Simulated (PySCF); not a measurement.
**C2H4S (thiirane): levels of theory compared**

We compute a comparison of 6 runs (B3LYP/aug-cc-pVDZ, CAM-B3LYP/aug-cc-pVDZ, M06-L/aug-cc-pVDZ, revPBE/aug-cc-pVDZ, wB97M-V/aug-cc-pVDZ, CCSD(T)/aug-cc-pVDZ) of C2H4S (thiirane). The job is set up through a Python script.

The results are computed with PySCF 2.14.0.

1 further run of the same task is left out (set aside as unsound or not needed).

**1. Starting point**

C2H4S: 7 atoms, total charge 0, spin state singlet. As SMILES, `C1CS1`. Geometry: relaxed at PBE0-D4/def2-TZVP.

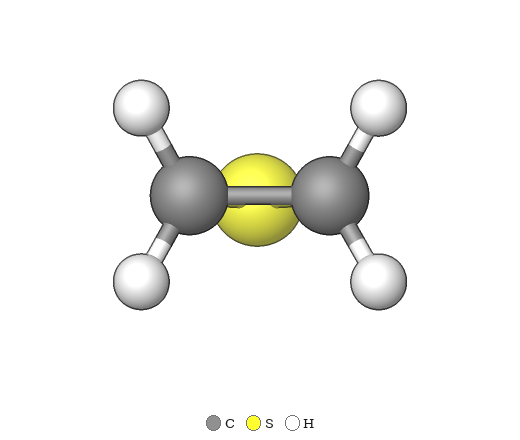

Viewed from a chosen angle; carbon grey, sulfur yellow, hydrogen white.

**2. The energy at B3LYP/aug-cc-pVDZ (run 1)**

Contents of calc.py:

```python
# C1CS1
from pyscf import gto, dft

mol = gto.M(
    atom='''
C       -0.515770       0.123480      -0.520180
C        0.600760      -0.036080       0.435470
S       -0.898110      -0.923600       0.895080
H       -0.448740      -0.388430      -1.473330
H       -1.032050       1.076250      -0.547280
H        0.855300       0.806520       1.068140
H        1.438610      -0.658150       0.142080
''',
    basis='aug-cc-pvdz',
    max_memory=1860,
    spin=0,
    charge=0,
    verbose=3,
)

calc0 = dft.RKS(mol)
calc0.xc = 'b3lyp'
calc0.conv_tol = 1e-10
calc0.grids.level = 5
calc0.kernel()
if not calc0.converged:
    calc0 = calc0.newton().run(calc0.mo_coeff, calc0.mo_occ)

e_tot = calc0.e_tot
print(f'total energy: {e_tot:.8f} hartree')
```

Started as:

```sh
$ OMP_NUM_THREADS=1 python calc.py
```

What it wrote:

```text
converged SCF energy = -476.812355302902
total energy: -476.81235530 hartree
```

Wall time 22 s (1 thread of Intel Xeon at 2.70GHz, shared host); peak memory 0.56 GiB.

**3. A single-point energy at CAM-B3LYP/aug-cc-pVDZ (run 2)**

Contents of job.py:

```python
from pyscf import gto, dft

mol = gto.M(
    atom='''
C       -0.515770       0.123480      -0.520180
C        0.600760      -0.036080       0.435470
S       -0.898110      -0.923600       0.895080
H       -0.448740      -0.388430      -1.473330
H       -1.032050       1.076250      -0.547280
H        0.855300       0.806520       1.068140
H        1.438610      -0.658150       0.142080
''',
    max_memory=1860,
    verbose=3,
    basis='aug-cc-pvdz',
)

mf = dft.RKS(mol, xc='cam-b3lyp')
mf.grids.level = 5
mf.conv_tol = 1e-10
mf.kernel()
if not mf.converged:
    mf = mf.newton().run(mf.mo_coeff, mf.mo_occ)

e_final = mf.e_tot
print('Final energy', e_final)
```

Started as:

```sh
$ OMP_NUM_THREADS=1 python job.py
```

What it wrote:

```text
converged SCF energy = -476.752511550492
Final energy -476.7525115504924
```

Wall time 33 s (1 thread of Intel Xeon at 2.70GHz, shared host); peak memory 0.56 GiB.

Runs 3 to 5 aren't shown in full; the table further down has their settings and results.

**4. The energy at CCSD(T)/aug-cc-pVDZ (run 6)**

Contents of calc.py:

```python
from pyscf import gto, scf, cc

system = gto.M(
    atom='''
C     -0.515770     0.123480    -0.520180
C      0.600760    -0.036080     0.435470
S     -0.898110    -0.923600     0.895080
H     -0.448740    -0.388430    -1.473330
H     -1.032050     1.076250    -0.547280
H      0.855300     0.806520     1.068140
H      1.438610    -0.658150     0.142080
''',
    verbose=3,
    max_memory=1860,
    basis='aug-cc-pvdz',
)

myscf = scf.RHF(system)
myscf.conv_tol = 1e-10
myscf.kernel()
if not myscf.converged:
    myscf = myscf.newton().run(myscf.mo_coeff, myscf.mo_occ)

mycc = cc.CCSD(myscf, frozen=7)
mycc.kernel()
e_t = mycc.ccsd_t()
etot = mycc.e_tot + e_t
print('E = %.10f Eh' % etot)
```

Started as:

```sh
$ OMP_NUM_THREADS=1 python calc.py
```

What it wrote:

```text
converged SCF energy = -475.577135480251
E(CCSD) = -476.0422860347413  E_corr = -0.4651505544903362
CCSD(T) correction = -0.017933662254303
E = -476.0602196970 Eh
```

Run time: 41 s. Hardware: 1 thread of Intel Xeon at 2.70GHz, shared host; peak memory 0.79 GiB.

**5. All runs side by side**

| run | level | nlc grid | integration grid | energy (Eh) | dipole moment (D) of the reference | HOMO energy (eV) | LUMO energy (eV) | wall time |
| --- | --- | --- | --- | --- | --- | --- | --- | --- |
| 1 | B3LYP/aug-cc-pVDZ | – | 5 | -476.812355 | 1.91 | -6.34 | -0.25 | 22 s |
| 2 | CAM-B3LYP/aug-cc-pVDZ | – | 5 | -476.752512 | 1.95 | -7.92 | 0.38 | 33 s |
| 3 | M06-L/aug-cc-pVDZ | – | 5 | -476.787945 | 1.97 | -5.53 | -0.55 | 32 s |
| 4 | revPBE/aug-cc-pVDZ | – | 5 | -476.704199 | 1.88 | -5.31 | -0.79 | 21 s |
| 5 | wB97M-V/aug-cc-pVDZ | 1 | 5 | -476.728531 | 1.93 | -8.81 | 0.46 | 1.7 min |
| 6 | CCSD(T)/aug-cc-pVDZ | – | – | -476.060220 | 2.19 | -9.41 | 1.02 | 41 s |

**6. Outcome**

```
                                          quantity          value
                               run 6: total energy  -476.06022 Eh
       run 6: dipole moment (Hartree–Fock density)         2.19 D
        run 6: HOMO energy (Hartree–Fock orbitals)       -9.41 eV
        run 6: LUMO energy (Hartree–Fock orbitals)        1.02 eV
      run 6: HOMO–LUMO gap (Hartree–Fock orbitals)       10.43 eV
run 6: correlation energy (7 core orbitals frozen)     -483.1 mEh
                             run 6: (T) correction     -17.93 mEh
                              run 6: T1 diagnostic          0.010
```

In words: Over runs 1, 2, 3, 4, 5 the dipole moment (its size) runs from 1.88 D (revPBE/aug-cc-pVDZ) to 1.97 D (M06-L/aug-cc-pVDZ). Over runs 1, 2, 3, 4, 5 the HOMO–LUMO gap runs from 4.52 eV (revPBE/aug-cc-pVDZ) to 9.28 eV (wB97M-V/aug-cc-pVDZ). Totals of different functionals can't be ranked against each other. All runs together took 4.2 min, the longest 1.7 min.
